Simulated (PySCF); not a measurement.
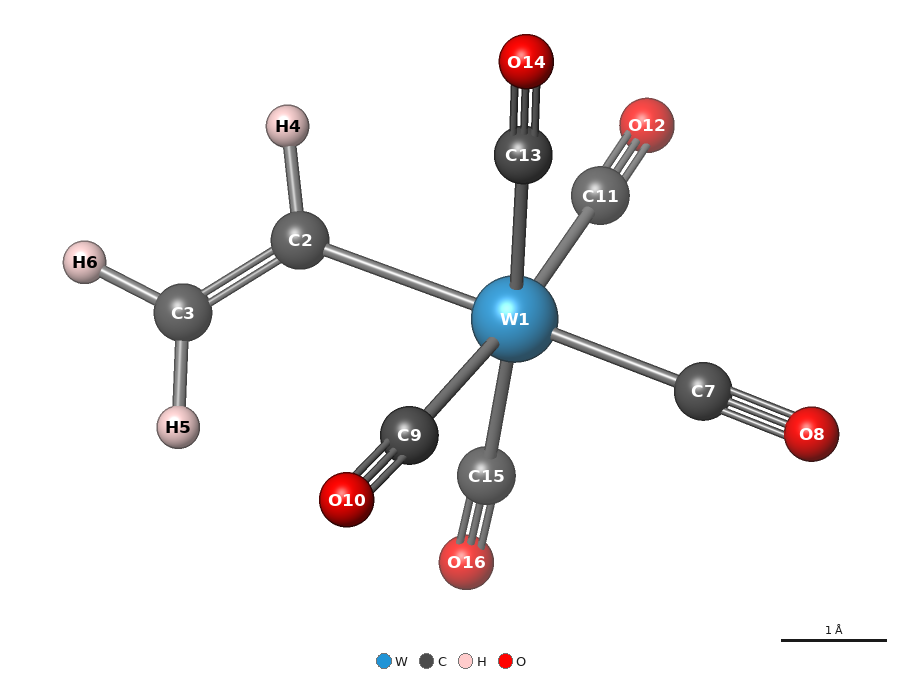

Orthographic view. Depth is shown by fading: the farther an atom, the more it takes the colour of the background. Charge −1, singlet. The geometry was computed by an optimisation with PBE0-D3(BJ)/def2-SVP. No frequency run is at hand to confirm it as a minimum.

Write the connection table.

W1: C2, C7, C9, C11, C13, C15
C2: W1, C3, H4
C3: C2, H5, H6
C7: W1, O8
O8: C7
C9: W1, O10
O10: C9
C11: W1, O12
O12: C11
C13: W1, O14
O14: C13
C15: W1, O16
O16: C15
(terminal hydrogens appear only as neighbours)

Cost: the PBE0-D3(BJ)/def2-SVP geometry optimisation behind this (16 atoms in its input) took 5.5 min on one thread of Arm Neoverse V1, with a peak memory of 1.1 GiB. The host was shared, so the time is rough.
